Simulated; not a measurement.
Molecular dynamics of WH₆O (part 1 of 5)

- system: WH₆O
- method: RKS B3LYP/def2-SVP

It belongs to a series of runs on one base structure; here: dynamics from the start. Figures and captions count atoms from 1; the log counts them from 0 in places.

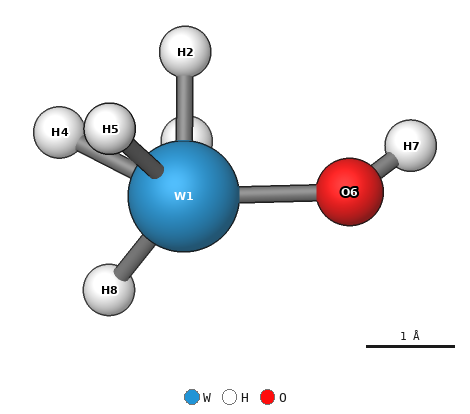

Fig. 1: The starting structure (ball-and-stick view, seen at an oblique angle; atoms are numbered from 1 in the order of the input). Sticks mark near contacts.

### The input
```yaml
crystal:
  periodic: [false, false, false]
  atoms:
    - { symbol: W, position_ang: [-0.334365, -0.328413, -0.294044] }
    - { symbol: H, position_ang: [0.003048, 0.183779, 1.246334] }
    - { symbol: H, position_ang: [1.214286, 0.100564, 0.114716] }
    - { symbol: H, position_ang: [-0.012993, 1.318796, -0.067457] }
    - { symbol: H, position_ang: [-1.709608, 0.460748, 0.368087] }
    - { symbol: O, position_ang: [0.098709, -2.077162, 0.270044] }
    - { symbol: H, position_ang: [0.686466, -2.497492, 0.911323] }
    - { symbol: H, position_ang: [0.436058, 0.342081, -1.676704] }
basis:
  gaussian: { orbitals: def2-SVP }
hamiltonian:
  xc: b3lyp
md:
  timestep: 0.5
  n_steps: 166
  ensemble: nvt_langevin
  temperature: 400.0
  initial_velocities: maxwell_boltzmann
  seed: 194200
  friction: 0.05
```

Run on 1 thread of Arm Neoverse V1, 24 GiB of memory available, shared host.

Run as:
```bash
dft run input.yaml --threads 1 --pin off --max-ram 2048MiB --backend cpu --events-out ev --progress --plain --runs-dir out
```

### What the program printed
```
Engine: dft, aarch64-unknown-linux-gnu
Functional definition: B3LYP
  parameter a0 = 0.2
  parameter ax = 0.72
  parameter ac = 0.81
  exchange = (1 - a0 - ax)*slater_x + ax*b88_x + a0*exact_x
  correlation = (1 - ac)*vwn_rpa_c + ac*lyp_c
827 factors; integrals over basis functions are off by at most 4.5e-4 eV
mean field evaluation 1: about -3962.6719 eV, gradient 5.1e1 eV
mean field evaluation 2: about -3930.6237 eV, gradient 1.4e2 eV
mean field evaluation 4: about -3967.5851 eV, gradient 8.0e0 eV
mean field evaluation 8: about -3967.7455 eV, gradient 2.3e-1 eV
mean field evaluation 16: about -3967.7457 eV, gradient 2.2e-5 eV
mean field -3967.74565097 eV, -145.8119632385 hartree, gradient 2.2e-5 eV, S^2 0.000000; 0 other end points of the search recorded, 0 dependent functions left out
the calculation of the forces begins
reference -3967.74592745 eV, -145.8119733989 hartree; 14, 14 occupied and 62, 62 virtual orbitals, 827 factors
md step     0: t =     0.00 fs  T =   350.0 K  F+E_penalty+E_count = -3967.74565097 eV  E_kin = 0.361928 eV  (27 SCF iters)
these checks for a lower state are left out or cut short: starts, cluster_reference, orbital_swaps, neighbouring_geometries, increment
827 factors; integrals over basis functions are off by at most 4.7e-4 eV
mean field -3967.73888632 eV, -145.8117146421 hartree, gradient 4.6e-5 eV, S^2 0.000000; 0 other end points of the search recorded, 0 dependent functions left out
the calculation of the forces begins
reference -3967.73916303 eV, -145.8117248111 hartree; 14, 14 occupied and 62, 62 virtual orbitals, 827 factors
md step     1: t =     0.50 fs  T =   356.5 K  F+E_penalty+E_count = -3967.73888632 eV  E_kin = 0.368678 eV  (29 SCF iters)
[... from here on the SCF iterations and repeated set-up lines of each step are left out, up to the last step ...]
md step     2: t =     1.00 fs  T =   353.3 K  F+E_penalty+E_count = -3967.71956576 eV  E_kin = 0.365380 eV  (30 SCF iters)
md step     3: t =     1.50 fs  T =   329.0 K  F+E_penalty+E_count = -3967.69117779 eV  E_kin = 0.340210 eV  (28 SCF iters)
md step     4: t =     2.00 fs  T =   231.6 K  F+E_penalty+E_count = -3967.66337671 eV  E_kin = 0.239475 eV  (28 SCF iters)
md step     5: t =     2.50 fs  T =   225.1 K  F+E_penalty+E_count = -3967.64446709 eV  E_kin = 0.232777 eV  (28 SCF iters)
md step     6: t =     3.00 fs  T =   170.8 K  F+E_penalty+E_count = -3967.63666074 eV  E_kin = 0.176580 eV  (28 SCF iters)
md step     7: t =     3.50 fs  T =   169.0 K  F+E_penalty+E_count = -3967.63929703 eV  E_kin = 0.174716 eV  (28 SCF iters)
md step     8: t =     4.00 fs  T =   201.4 K  F+E_penalty+E_count = -3967.64699051 eV  E_kin = 0.208217 eV  (28 SCF iters)
md step     9: t =     4.50 fs  T =   196.3 K  F+E_penalty+E_count = -3967.65877365 eV  E_kin = 0.202954 eV  (27 SCF iters)
md step    10: t =     5.00 fs  T =   235.0 K  F+E_penalty+E_count = -3967.66717352 eV  E_kin = 0.243020 eV  (27 SCF iters)
md step    11: t =     5.50 fs  T =   237.1 K  F+E_penalty+E_count = -3967.66711070 eV  E_kin = 0.245197 eV  (28 SCF iters)
md step    12: t =     6.00 fs  T =   220.4 K  F+E_penalty+E_count = -3967.65955385 eV  E_kin = 0.227902 eV  (28 SCF iters)
md step    13: t =     6.50 fs  T =   195.0 K  F+E_penalty+E_count = -3967.65394252 eV  E_kin = 0.201667 eV  (28 SCF iters)
md step    14: t =     7.00 fs  T =   188.7 K  F+E_penalty+E_count = -3967.64862566 eV  E_kin = 0.195153 eV  (28 SCF iters)
md step    15: t =     7.50 fs  T =   163.0 K  F+E_penalty+E_count = -3967.64265954 eV  E_kin = 0.168574 eV  (27 SCF iters)
md step    16: t =     8.00 fs  T =   183.9 K  F+E_penalty+E_count = -3967.64159936 eV  E_kin = 0.190206 eV  (28 SCF iters)
md step    17: t =     8.50 fs  T =   170.3 K  F+E_penalty+E_count = -3967.64318435 eV  E_kin = 0.176155 eV  (28 SCF iters)
md step    18: t =     9.00 fs  T =   165.8 K  F+E_penalty+E_count = -3967.64672274 eV  E_kin = 0.171447 eV  (28 SCF iters)
md step    19: t =     9.50 fs  T =   202.9 K  F+E_penalty+E_count = -3967.64746027 eV  E_kin = 0.209848 eV  (28 SCF iters)
md step    20: t =    10.00 fs  T =   167.1 K  F+E_penalty+E_count = -3967.64106554 eV  E_kin = 0.172792 eV  (28 SCF iters)
md step    21: t =    10.50 fs  T =   160.8 K  F+E_penalty+E_count = -3967.63026582 eV  E_kin = 0.166278 eV  (28 SCF iters)
md step    22: t =    11.00 fs  T =   164.3 K  F+E_penalty+E_count = -3967.61506117 eV  E_kin = 0.169926 eV  (29 SCF iters)
md step    23: t =    11.50 fs  T =   121.3 K  F+E_penalty+E_count = -3967.59745565 eV  E_kin = 0.125406 eV  (28 SCF iters)
md step    24: t =    12.00 fs  T =   127.4 K  F+E_penalty+E_count = -3967.58409998 eV  E_kin = 0.131789 eV  (28 SCF iters)
md step    25: t =    12.50 fs  T =   149.9 K  F+E_penalty+E_count = -3967.57907165 eV  E_kin = 0.155013 eV  (27 SCF iters)
md step    26: t =    13.00 fs  T =   147.7 K  F+E_penalty+E_count = -3967.57865927 eV  E_kin = 0.152730 eV  (28 SCF iters)
md step    27: t =    13.50 fs  T =   166.7 K  F+E_penalty+E_count = -3967.58150762 eV  E_kin = 0.172385 eV  (28 SCF iters)
md step    28: t =    14.00 fs  T =   177.5 K  F+E_penalty+E_count = -3967.58477240 eV  E_kin = 0.183552 eV  (28 SCF iters)
md step    29: t =    14.50 fs  T =   205.4 K  F+E_penalty+E_count = -3967.58958668 eV  E_kin = 0.212382 eV  (29 SCF iters)
md step    30: t =    15.00 fs  T =   245.9 K  F+E_penalty+E_count = -3967.59634053 eV  E_kin = 0.254288 eV  (29 SCF iters)
md step    31: t =    15.50 fs  T =   271.6 K  F+E_penalty+E_count = -3967.59143019 eV  E_kin = 0.280877 eV  (28 SCF iters)
md step    32: t =    16.00 fs  T =   257.3 K  F+E_penalty+E_count = -3967.56981014 eV  E_kin = 0.266104 eV  (28 SCF iters)
md step    33: t =    16.50 fs  T =   243.5 K  F+E_penalty+E_count = -3967.54006139 eV  E_kin = 0.251774 eV  (28 SCF iters)
md step    34: t =    17.00 fs  T =   239.4 K  F+E_penalty+E_count = -3967.52092768 eV  E_kin = 0.247513 eV  (28 SCF iters)
md step    35: t =    17.50 fs  T =   206.1 K  F+E_penalty+E_count = -3967.52191129 eV  E_kin = 0.213157 eV  (28 SCF iters)
md step    36: t =    18.00 fs  T =   232.2 K  F+E_penalty+E_count = -3967.53799117 eV  E_kin = 0.240113 eV  (28 SCF iters)
md step    37: t =    18.50 fs  T =   264.7 K  F+E_penalty+E_count = -3967.55393327 eV  E_kin = 0.273675 eV  (29 SCF iters)
md step    38: t =    19.00 fs  T =   275.4 K  F+E_penalty+E_count = -3967.54825733 eV  E_kin = 0.284836 eV  (27 SCF iters)
md step    39: t =    19.50 fs  T =   254.8 K  F+E_penalty+E_count = -3967.51966180 eV  E_kin = 0.263485 eV  (29 SCF iters)
md step    40: t =    20.00 fs  T =   225.9 K  F+E_penalty+E_count = -3967.48214522 eV  E_kin = 0.233563 eV  (27 SCF iters)
md step    41: t =    20.50 fs  T =   240.3 K  F+E_penalty+E_count = -3967.44746677 eV  E_kin = 0.248468 eV  (28 SCF iters)
md step    42: t =    21.00 fs  T =   219.8 K  F+E_penalty+E_count = -3967.42083949 eV  E_kin = 0.227286 eV  (28 SCF iters)
md step    43: t =    21.50 fs  T =   191.7 K  F+E_penalty+E_count = -3967.40624959 eV  E_kin = 0.198206 eV  (28 SCF iters)
md step    44: t =    22.00 fs  T =   214.9 K  F+E_penalty+E_count = -3967.40506833 eV  E_kin = 0.222183 eV  (28 SCF iters)
md step    45: t =    22.50 fs  T =   178.9 K  F+E_penalty+E_count = -3967.41414698 eV  E_kin = 0.184975 eV  (29 SCF iters)
md step    46: t =    23.00 fs  T =   236.7 K  F+E_penalty+E_count = -3967.43096746 eV  E_kin = 0.244718 eV  (29 SCF iters)
md step    47: t =    23.50 fs  T =   251.7 K  F+E_penalty+E_count = -3967.44221844 eV  E_kin = 0.260328 eV  (28 SCF iters)
md step    48: t =    24.00 fs  T =   230.6 K  F+E_penalty+E_count = -3967.44429513 eV  E_kin = 0.238408 eV  (29 SCF iters)
md step    49: t =    24.50 fs  T =   211.4 K  F+E_penalty+E_count = -3967.44900132 eV  E_kin = 0.218586 eV  (28 SCF iters)
md step    50: t =    25.00 fs  T =   204.4 K  F+E_penalty+E_count = -3967.45938031 eV  E_kin = 0.211393 eV  (28 SCF iters)
md step    51: t =    25.50 fs  T =   175.0 K  F+E_penalty+E_count = -3967.47417148 eV  E_kin = 0.180980 eV  (30 SCF iters)
md step    52: t =    26.00 fs  T =   217.3 K  F+E_penalty+E_count = -3967.49940878 eV  E_kin = 0.224655 eV  (29 SCF iters)
md step    53: t =    26.50 fs  T =   255.0 K  F+E_penalty+E_count = -3967.53484146 eV  E_kin = 0.263668 eV  (30 SCF iters)
md step    54: t =    27.00 fs  T =   301.4 K  F+E_penalty+E_count = -3967.56783049 eV  E_kin = 0.311637 eV  (30 SCF iters)
md step    55: t =    27.50 fs  T =   304.3 K  F+E_penalty+E_count = -3967.58862451 eV  E_kin = 0.314666 eV  (30 SCF iters)
md step    56: t =    28.00 fs  T =   306.0 K  F+E_penalty+E_count = -3967.59671604 eV  E_kin = 0.316379 eV  (30 SCF iters)
md step    57: t =    28.50 fs  T =   282.6 K  F+E_penalty+E_count = -3967.59932212 eV  E_kin = 0.292196 eV  (29 SCF iters)
md step    58: t =    29.00 fs  T =   303.1 K  F+E_penalty+E_count = -3967.60451256 eV  E_kin = 0.313415 eV  (28 SCF iters)
md step    59: t =    29.50 fs  T =   320.5 K  F+E_penalty+E_count = -3967.60972422 eV  E_kin = 0.331422 eV  (30 SCF iters)
md step    60: t =    30.00 fs  T =   351.7 K  F+E_penalty+E_count = -3967.61224912 eV  E_kin = 0.363707 eV  (30 SCF iters)
md step    61: t =    30.50 fs  T =   381.4 K  F+E_penalty+E_count = -3967.60952285 eV  E_kin = 0.394384 eV  (32 SCF iters)
md step    62: t =    31.00 fs  T =   390.2 K  F+E_penalty+E_count = -3967.60021809 eV  E_kin = 0.403543 eV  (31 SCF iters)
md step    63: t =    31.50 fs  T =   379.3 K  F+E_penalty+E_count = -3967.59084253 eV  E_kin = 0.392209 eV  (33 SCF iters)
md step    64: t =    32.00 fs  T =   340.3 K  F+E_penalty+E_count = -3967.58189041 eV  E_kin = 0.351918 eV  (30 SCF iters)
md step    65: t =    32.50 fs  T =   314.0 K  F+E_penalty+E_count = -3967.57047406 eV  E_kin = 0.324704 eV  (30 SCF iters)
md step    66: t =    33.00 fs  T =   277.3 K  F+E_penalty+E_count = -3967.55908557 eV  E_kin = 0.286760 eV  (30 SCF iters)
md step    67: t =    33.50 fs  T =   285.1 K  F+E_penalty+E_count = -3967.55291686 eV  E_kin = 0.294822 eV  (29 SCF iters)
md step    68: t =    34.00 fs  T =   269.1 K  F+E_penalty+E_count = -3967.55038111 eV  E_kin = 0.278279 eV  (30 SCF iters)
md step    69: t =    34.50 fs  T =   246.2 K  F+E_penalty+E_count = -3967.54885084 eV  E_kin = 0.254600 eV  (30 SCF iters)
md step    70: t =    35.00 fs  T =   278.7 K  F+E_penalty+E_count = -3967.55306580 eV  E_kin = 0.288233 eV  (30 SCF iters)
md step    71: t =    35.50 fs  T =   313.2 K  F+E_penalty+E_count = -3967.56695523 eV  E_kin = 0.323886 eV  (28 SCF iters)
md step    72: t =    36.00 fs  T =   360.6 K  F+E_penalty+E_count = -3967.57920722 eV  E_kin = 0.372851 eV  (30 SCF iters)
md step    73: t =    36.50 fs  T =   360.6 K  F+E_penalty+E_count = -3967.58264708 eV  E_kin = 0.372930 eV  (30 SCF iters)
md step    74: t =    37.00 fs  T =   353.9 K  F+E_penalty+E_count = -3967.57745310 eV  E_kin = 0.365985 eV  (30 SCF iters)
md step    75: t =    37.50 fs  T =   297.5 K  F+E_penalty+E_count = -3967.56518507 eV  E_kin = 0.307652 eV  (30 SCF iters)
md step    76: t =    38.00 fs  T =   315.9 K  F+E_penalty+E_count = -3967.54816194 eV  E_kin = 0.326626 eV  (30 SCF iters)
md step    77: t =    38.50 fs  T =   305.8 K  F+E_penalty+E_count = -3967.52539300 eV  E_kin = 0.316264 eV  (33 SCF iters)
md step    78: t =    39.00 fs  T =   309.9 K  F+E_penalty+E_count = -3967.50256413 eV  E_kin = 0.320475 eV  (32 SCF iters)
md step    79: t =    39.50 fs  T =   322.1 K  F+E_penalty+E_count = -3967.48405026 eV  E_kin = 0.333081 eV  (31 SCF iters)
md step    80: t =    40.00 fs  T =   323.9 K  F+E_penalty+E_count = -3967.47283030 eV  E_kin = 0.334953 eV  (28 SCF iters)
md step    81: t =    40.50 fs  T =   366.6 K  F+E_penalty+E_count = -3967.46709427 eV  E_kin = 0.379089 eV  (29 SCF iters)
md step    82: t =    41.00 fs  T =   350.2 K  F+E_penalty+E_count = -3967.45987602 eV  E_kin = 0.362174 eV  (30 SCF iters)
md step    83: t =    41.50 fs  T =   327.3 K  F+E_penalty+E_count = -3967.45107098 eV  E_kin = 0.338492 eV  (30 SCF iters)
md step    84: t =    42.00 fs  T =   276.5 K  F+E_penalty+E_count = -3967.44511130 eV  E_kin = 0.285922 eV  (28 SCF iters)
md step    85: t =    42.50 fs  T =   282.7 K  F+E_penalty+E_count = -3967.44526758 eV  E_kin = 0.292309 eV  (28 SCF iters)
md step    86: t =    43.00 fs  T =   285.8 K  F+E_penalty+E_count = -3967.45867216 eV  E_kin = 0.295586 eV  (28 SCF iters)
md step    87: t =    43.50 fs  T =   337.4 K  F+E_penalty+E_count = -3967.48551175 eV  E_kin = 0.348931 eV  (30 SCF iters)
md step    88: t =    44.00 fs  T =   381.1 K  F+E_penalty+E_count = -3967.51810751 eV  E_kin = 0.394039 eV  (32 SCF iters)
md step    89: t =    44.50 fs  T =   425.8 K  F+E_penalty+E_count = -3967.54048146 eV  E_kin = 0.440287 eV  (33 SCF iters)
md step    90: t =    45.00 fs  T =   442.9 K  F+E_penalty+E_count = -3967.54401164 eV  E_kin = 0.457969 eV  (33 SCF iters)
md step    91: t =    45.50 fs  T =   344.0 K  F+E_penalty+E_count = -3967.53578029 eV  E_kin = 0.355725 eV  (33 SCF iters)
md step    92: t =    46.00 fs  T =   340.0 K  F+E_penalty+E_count = -3967.52925929 eV  E_kin = 0.351565 eV  (33 SCF iters)
md step    93: t =    46.50 fs  T =   346.3 K  F+E_penalty+E_count = -3967.52769352 eV  E_kin = 0.358086 eV  (31 SCF iters)
md step    94: t =    47.00 fs  T =   401.2 K  F+E_penalty+E_count = -3967.53353903 eV  E_kin = 0.414847 eV  (30 SCF iters)
md step    95: t =    47.50 fs  T =   399.5 K  F+E_penalty+E_count = -3967.55116505 eV  E_kin = 0.413146 eV  (28 SCF iters)
md step    96: t =    48.00 fs  T =   387.0 K  F+E_penalty+E_count = -3967.57783025 eV  E_kin = 0.400172 eV  (28 SCF iters)
md step    97: t =    48.50 fs  T =   405.5 K  F+E_penalty+E_count = -3967.60563040 eV  E_kin = 0.419347 eV  (30 SCF iters)
md step    98: t =    49.00 fs  T =   458.5 K  F+E_penalty+E_count = -3967.63152297 eV  E_kin = 0.474177 eV  (30 SCF iters)
md step    99: t =    49.50 fs  T =   480.6 K  F+E_penalty+E_count = -3967.65164121 eV  E_kin = 0.496964 eV  (29 SCF iters)
md step   100: t =    50.00 fs  T =   463.7 K  F+E_penalty+E_count = -3967.66362755 eV  E_kin = 0.479473 eV  (30 SCF iters)
md step   101: t =    50.50 fs  T =   466.2 K  F+E_penalty+E_count = -3967.66991536 eV  E_kin = 0.482112 eV  (30 SCF iters)
md step   102: t =    51.00 fs  T =   464.4 K  F+E_penalty+E_count = -3967.67501094 eV  E_kin = 0.480273 eV  (28 SCF iters)
md step   103: t =    51.50 fs  T =   378.2 K  F+E_penalty+E_count = -3967.68479899 eV  E_kin = 0.391123 eV  (28 SCF iters)
md step   104: t =    52.00 fs  T =   408.7 K  F+E_penalty+E_count = -3967.70120666 eV  E_kin = 0.422656 eV  (29 SCF iters)
md step   105: t =    52.50 fs  T =   437.6 K  F+E_penalty+E_count = -3967.72839048 eV  E_kin = 0.452499 eV  (29 SCF iters)
md step   106: t =    53.00 fs  T =   442.3 K  F+E_penalty+E_count = -3967.76232268 eV  E_kin = 0.457363 eV  (28 SCF iters)
md step   107: t =    53.50 fs  T =   481.9 K  F+E_penalty+E_count = -3967.79808390 eV  E_kin = 0.498305 eV  (28 SCF iters)
md step   108: t =    54.00 fs  T =   503.9 K  F+E_penalty+E_count = -3967.83921141 eV  E_kin = 0.521098 eV  (29 SCF iters)
md step   109: t =    54.50 fs  T =   519.9 K  F+E_penalty+E_count = -3967.88068256 eV  E_kin = 0.537625 eV  (29 SCF iters)
md step   110: t =    55.00 fs  T =   523.9 K  F+E_penalty+E_count = -3967.91721987 eV  E_kin = 0.541781 eV  (28 SCF iters)
md step   111: t =    55.50 fs  T =   600.7 K  F+E_penalty+E_count = -3967.95039402 eV  E_kin = 0.621137 eV  (29 SCF iters)
md step   112: t =    56.00 fs  T =   688.5 K  F+E_penalty+E_count = -3967.97713113 eV  E_kin = 0.711930 eV  (30 SCF iters)
md step   113: t =    56.50 fs  T =   730.6 K  F+E_penalty+E_count = -3967.99426594 eV  E_kin = 0.755519 eV  (28 SCF iters)
md step   114: t =    57.00 fs  T =   780.1 K  F+E_penalty+E_count = -3968.00422050 eV  E_kin = 0.806650 eV  (27 SCF iters)
md step   115: t =    57.50 fs  T =   741.4 K  F+E_penalty+E_count = -3968.00992103 eV  E_kin = 0.766648 eV  (28 SCF iters)
md step   116: t =    58.00 fs  T =   821.3 K  F+E_penalty+E_count = -3968.01337313 eV  E_kin = 0.849301 eV  (27 SCF iters)
md step   117: t =    58.50 fs  T =   776.4 K  F+E_penalty+E_count = -3968.01726320 eV  E_kin = 0.802894 eV  (28 SCF iters)
md step   118: t =    59.00 fs  T =   733.7 K  F+E_penalty+E_count = -3968.02772027 eV  E_kin = 0.758742 eV  (28 SCF iters)
md step   119: t =    59.50 fs  T =   709.9 K  F+E_penalty+E_count = -3968.04138521 eV  E_kin = 0.734117 eV  (28 SCF iters)
md step   120: t =    60.00 fs  T =   709.5 K  F+E_penalty+E_count = -3968.05402199 eV  E_kin = 0.733647 eV  (28 SCF iters)
md step   121: t =    60.50 fs  T =   799.0 K  F+E_penalty+E_count = -3968.06779501 eV  E_kin = 0.826204 eV  (29 SCF iters)
md step   122: t =    61.00 fs  T =   866.8 K  F+E_penalty+E_count = -3968.07747532 eV  E_kin = 0.896379 eV  (29 SCF iters)
md step   123: t =    61.50 fs  T =   820.0 K  F+E_penalty+E_count = -3968.07557392 eV  E_kin = 0.847902 eV  (29 SCF iters)
md step   124: t =    62.00 fs  T =   769.2 K  F+E_penalty+E_count = -3968.05968498 eV  E_kin = 0.795377 eV  (29 SCF iters)
md step   125: t =    62.50 fs  T =   688.5 K  F+E_penalty+E_count = -3968.03711473 eV  E_kin = 0.711918 eV  (29 SCF iters)
md step   126: t =    63.00 fs  T =   591.9 K  F+E_penalty+E_count = -3968.02581274 eV  E_kin = 0.612054 eV  (28 SCF iters)
md step   127: t =    63.50 fs  T =   550.7 K  F+E_penalty+E_count = -3968.03462182 eV  E_kin = 0.569429 eV  (28 SCF iters)
md step   128: t =    64.00 fs  T =   530.4 K  F+E_penalty+E_count = -3968.05435726 eV  E_kin = 0.548434 eV  (27 SCF iters)
md step   129: t =    64.50 fs  T =   497.1 K  F+E_penalty+E_count = -3968.07136769 eV  E_kin = 0.514019 eV  (30 SCF iters)
md step   130: t =    65.00 fs  T =   516.1 K  F+E_penalty+E_count = -3968.07548835 eV  E_kin = 0.533692 eV  (29 SCF iters)
md step   131: t =    65.50 fs  T =   538.2 K  F+E_penalty+E_count = -3968.06817827 eV  E_kin = 0.556520 eV  (29 SCF iters)
md step   132: t =    66.00 fs  T =   533.5 K  F+E_penalty+E_count = -3968.05967915 eV  E_kin = 0.551720 eV  (28 SCF iters)
md step   133: t =    66.50 fs  T =   493.9 K  F+E_penalty+E_count = -3968.05291440 eV  E_kin = 0.510687 eV  (27 SCF iters)
md step   134: t =    67.00 fs  T =   493.9 K  F+E_penalty+E_count = -3968.05222465 eV  E_kin = 0.510756 eV  (27 SCF iters)
md step   135: t =    67.50 fs  T =   502.0 K  F+E_penalty+E_count = -3968.06262652 eV  E_kin = 0.519073 eV  (28 SCF iters)
md step   136: t =    68.00 fs  T =   559.6 K  F+E_penalty+E_count = -3968.08029763 eV  E_kin = 0.578680 eV  (29 SCF iters)
md step   137: t =    68.50 fs  T =   555.1 K  F+E_penalty+E_count = -3968.09395039 eV  E_kin = 0.574009 eV  (30 SCF iters)
md step   138: t =    69.00 fs  T =   634.2 K  F+E_penalty+E_count = -3968.09842399 eV  E_kin = 0.655816 eV  (30 SCF iters)
md step   139: t =    69.50 fs  T =   563.9 K  F+E_penalty+E_count = -3968.09119995 eV  E_kin = 0.583151 eV  (29 SCF iters)
md step   140: t =    70.00 fs  T =   543.9 K  F+E_penalty+E_count = -3968.07788116 eV  E_kin = 0.562435 eV  (28 SCF iters)
md step   141: t =    70.50 fs  T =   519.8 K  F+E_penalty+E_count = -3968.06224319 eV  E_kin = 0.537510 eV  (28 SCF iters)
md step   142: t =    71.00 fs  T =   508.1 K  F+E_penalty+E_count = -3968.04387492 eV  E_kin = 0.525459 eV  (29 SCF iters)
md step   143: t =    71.50 fs  T =   474.9 K  F+E_penalty+E_count = -3968.02382734 eV  E_kin = 0.491069 eV  (27 SCF iters)
md step   144: t =    72.00 fs  T =   428.5 K  F+E_penalty+E_count = -3968.00639984 eV  E_kin = 0.443092 eV  (27 SCF iters)
md step   145: t =    72.50 fs  T =   414.8 K  F+E_penalty+E_count = -3967.99584869 eV  E_kin = 0.428919 eV  (28 SCF iters)
md step   146: t =    73.00 fs  T =   459.0 K  F+E_penalty+E_count = -3967.98279483 eV  E_kin = 0.474600 eV  (28 SCF iters)
md step   147: t =    73.50 fs  T =   515.3 K  F+E_penalty+E_count = -3967.97015367 eV  E_kin = 0.532901 eV  (27 SCF iters)
md step   148: t =    74.00 fs  T =   431.7 K  F+E_penalty+E_count = -3967.95784022 eV  E_kin = 0.446432 eV  (28 SCF iters)
md step   149: t =    74.50 fs  T =   392.3 K  F+E_penalty+E_count = -3967.94352686 eV  E_kin = 0.405620 eV  (29 SCF iters)
md step   150: t =    75.00 fs  T =   400.4 K  F+E_penalty+E_count = -3967.93648053 eV  E_kin = 0.413996 eV  (28 SCF iters)
md step   151: t =    75.50 fs  T =   386.8 K  F+E_penalty+E_count = -3967.93621644 eV  E_kin = 0.399990 eV  (28 SCF iters)
md step   152: t =    76.00 fs  T =   380.2 K  F+E_penalty+E_count = -3967.94058511 eV  E_kin = 0.393196 eV  (28 SCF iters)
md step   153: t =    76.50 fs  T =   370.4 K  F+E_penalty+E_count = -3967.94672595 eV  E_kin = 0.382991 eV  (28 SCF iters)
```

The B3LYP/def2-SVP dynamics run behind this (8 atoms in its input) took 8.7 min of wall time on one thread of Arm Neoverse V1. The machine was shared, and the program was a development build.
